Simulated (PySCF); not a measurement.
## BHF: single-point calculation

The run: single-point calculation of BHF, multiplicity 2. Method and program: PBE0/def2-TZVPP, UKS (PySCF 2.14.0).

The geometry was optimised with PBE0-D4/def2-TZVP.

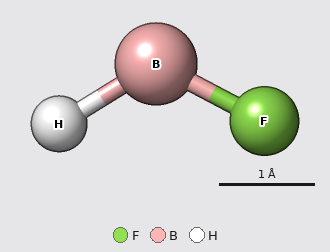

**Figure 1.** The input geometry (ball-and-stick view, seen on its broad side). Bond lengths as drawn: B–F 1.30 Å and B–H 1.21 Å.

## The input (calc.py)
```python
from pyscf import gto, dft

mol = gto.M(
    atom='''
F      2.174840     0.868726    -0.693461
B      0.008509    -0.038473     0.032199
H     -0.101153    -1.805036     1.469338
''',
    unit='bohr',
    max_memory=1860,
    charge=0,
    verbose=3,
    basis='def2-tzvpp',
    spin=1,
)

mf = dft.UKS(mol)
mf.xc = 'pbe0'
mf.grids.level = 5
mf.conv_tol = 1e-10
mf.kernel()
if not mf.converged:
    mf = mf.newton().run(mf.mo_coeff, mf.mo_occ)

energy = mf.e_tot
print('Final energy', energy)
```

Launched with:
```bash
OMP_NUM_THREADS=1 python calc.py
```

## The program's output
```
[file] SyntaxWarning: invalid escape sequence '\W'
  S = {(paw_set(r)[0], bool(re.search(r"spin_orbit\W+true|paw_fr", str((r.get("files") or {}).get("input") or "")) or re.search("(?i)spin.orbit\W+(value\W+)?(true|yes)|value\W+spin-orbit", json.dumps(r.get("inputs"), default=str)))) for r in records}

WARN: HOMO -0.147694961888295 >= LUMO -0.147694961888298

converged SCF energy = -125.171319696223  <S^2> = 0.75190869  2S+1 = 2.0019078
Final energy -125.17131969622304
```

## Summary

```json
{"quantity": "outcome", "value": "converged"}
{"quantity": "total energy", "value": "−125.171320 hartree"}
{"quantity": "basis functions", "value": "76"}
{"quantity": "⟨S²⟩", "value": "0.752"}
{"quantity": "dipole moment", "value": "0.60 D"}
{"quantity": "hardware", "value": "1 thread of Arm Neoverse V1, 24 GiB of memory available, shared host"}
{"quantity": "wall time", "value": "9 s"}
{"quantity": "peak memory", "value": "0.36 GiB"}
```
